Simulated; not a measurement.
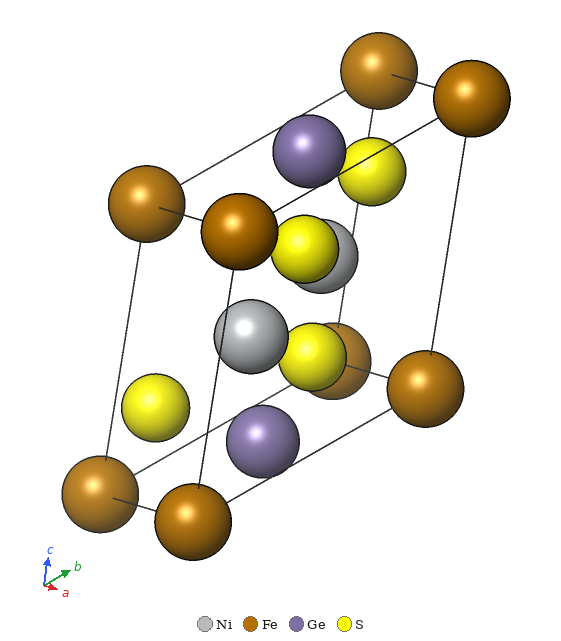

Spheres-only drawing of the structure, looking slightly off an axis. Lines trace the edges of the simulation cell.

The run was set up as follows:
```yaml
crystal:
  lattice:
    - [0.0, 5.300922, 0.0]
    - [5.300922, 0.0, 0.0]
    - [2.650461, 2.650461, -5.231239]
  atoms:
    - { symbol: Ni, position: [0.75, 0.25, 0.5] }
    - { symbol: Ni, position: [0.25, 0.75, 0.5] }
    - { symbol: Fe, position: [0.0, 0.0, 0.0] }
    - { symbol: Ge, position: [0.5, 0.5, 0.0] }
    - { symbol: S, position: [0.1345, 0.1345, 0.249] }
    - { symbol: S, position: [0.8655, 0.3835, 0.751] }
    - { symbol: S, position: [0.6165, 0.6165, 0.249] }
    - { symbol: S, position: [0.3835, 0.8655, 0.751] }
kpoints:
  mp_grid: { grid: [2, 2, 2], shift: [0, 0, 0] }
magnetization:
  spin_polarized: false
scf:
  occupations: { method: fermi_dirac }
hamiltonian:
  pseudopotentials: { kind: paw }
  xc: pbe0
basis:
  ecutwfc: 420
  fft_grid_basis: typed
output:
  forces: true
  stress: true
  eigenvalues: true
  bader: true
  populations: true
  elf: true
  write_potential: true
  volumetric_format: npy
  dos:
    e_range: [-12, 8]
    de: 0.05
    projected: { site_lists: { Fe: [Fe], Ge: [Ge], Ni: [Ni], S: [S] } }
    method: { smearing: { sigma: 0.1, scheme: gaussian } }
```

Computational set-up: DFT, PAW plane waves, PBE0, a kinetic-energy cutoff of 420 eV, a 2×2×2 grid in reciprocal space, Fermi-Dirac smearing of 0.1 eV, no spin polarisation (a spin-restricted run, not always the ground state).

Question: List the Bader charges.

Answer: Fe +0.88 e; Ni +0.41 e; Ge +1.37 e; S -0.77 e.

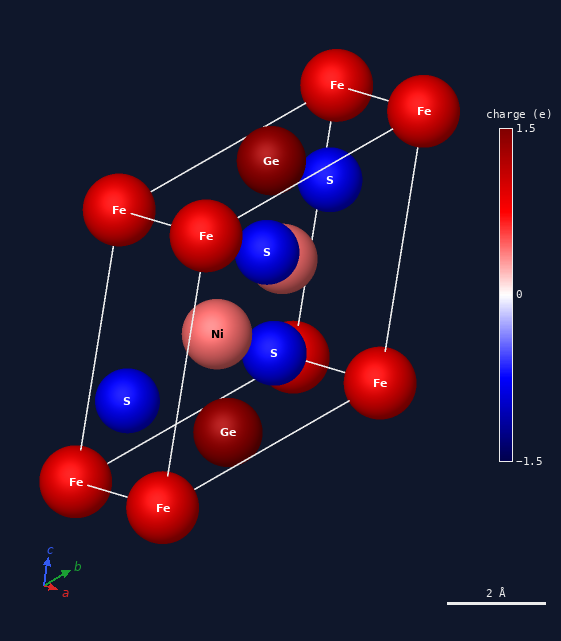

The atoms coloured by those charges.

Shown is a generated cell, made by putting these elements into a known structure type (the compound may or may not exist in this form), as it stood before any relaxation. It was the input of a calculation with the program.

At this level of theory the cell isn't at rest (stretched, at -9 GPa and force components up to 0.9 eV/Å), so its distances can differ from those at equilibrium, the more so the softer the solid.

Run time: the run behind this (8 atoms in its input) took 80 s (wall time) on 2 threads (processor not recorded). The program was a development build.
